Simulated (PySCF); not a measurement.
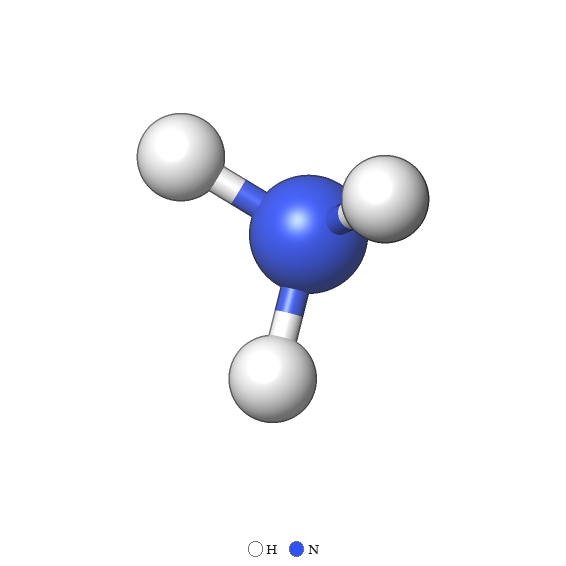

Simulated data, not a measurement (program: PySCF).

Rendered structure (ball-and-stick style). Every bond is drawn as one stick, whatever its order.

> Which formula does it have?

NH3, 4 atoms: 1 nitrogen and 3 hydrogen.

> How many bonds of each kind are drawn?

3 N–H. Sticks follow a distance rule.

Run time: the PBE0-D4/def2-TZVP relaxation behind this (4 atoms in its input) needed 2.9 s of wall time on 4 threads of Arm Neoverse V1. The host was shared with other jobs.
